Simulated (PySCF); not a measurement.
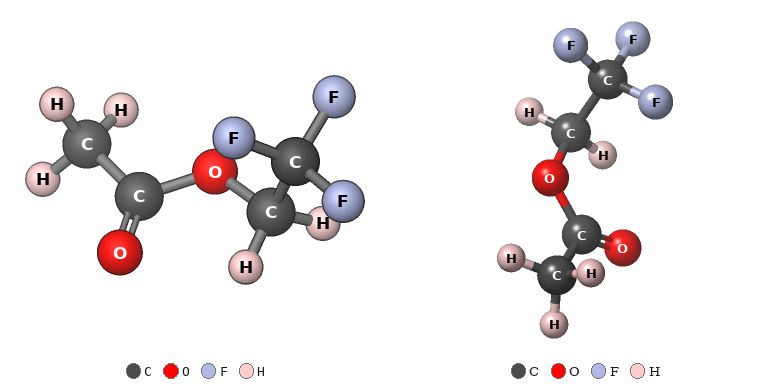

Both panels show the same species.

Computed geometry: GFN2-xTB optimisation. No frequency run is at hand to confirm it as a minimum.

Description:

It has 14 atoms: 4 carbon, 5 hydrogen, 3 fluorine and 2 oxygen (C4H5F3O2). As SMILES it reads `CC(=O)OCC(F)(F)F`. It has no ring. Among its groups: ester, C–F bond. This geometry has C1 symmetry. Coordination: 3 C tetrahedral; 1 C trigonal planar; 1 O bent.

Timing: the TDDFT wB97X-D/def2-SVPD run behind this (14 atoms in its input) took 93 s on one thread (processor not recorded).
